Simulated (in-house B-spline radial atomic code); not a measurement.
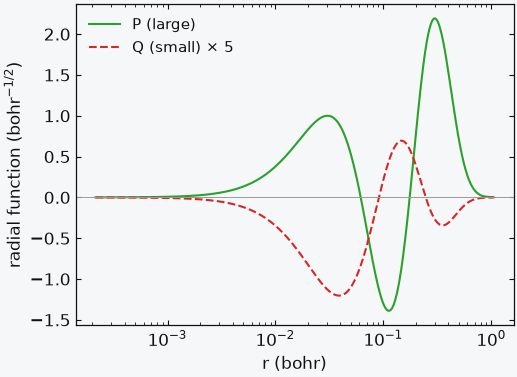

System: Np⁶²⁺ (Z = 93, 31 electrons), configuration [Ar] 3d9 4s2 4p2 (3d3/2: 4, 3d5/2: 5, 4p1/2: 0.6667, 4p3/2: 1.3333). Level of theory: Dirac-Hartree-Fock, average of configuration, Fermi nucleus, basis-set limit. Computed with an in-house B-spline radial code.

```
Z = 93
electrons = 31.0
configuration = 1s2 2s2 2p6 3s2 3p6 3d-4 3d+5 4s2 4p2
hamiltonian = dirac
method = hf
spin_polarised = False
nucleus = fermi
rms_radius = 5.743554869145866
mass_number = 237
atomic_mass = 237.04817164
speed_of_light = 137.035999084
```

The plot shows the large and small radial components of one occupied spinor.

Which spinor (n, l, j) is it?

It is 4p3/2. The spinor has κ = −2: the large component has l = 1 and 2 radial nodes (r = 0.0616 and 0.175 bohr), the small one has l = 2. The small component carries 0.46 % of the norm; ⟨r⟩ = 0.299 bohr and the eigenvalue is −4130 eV. The nodes of P give n − l − 1 and its extent picks the shell; Q has as many nodes as P for κ < 0 and one more for κ > 0.

Cost: the run behind this took 0.45 s on one thread (processor not recorded).
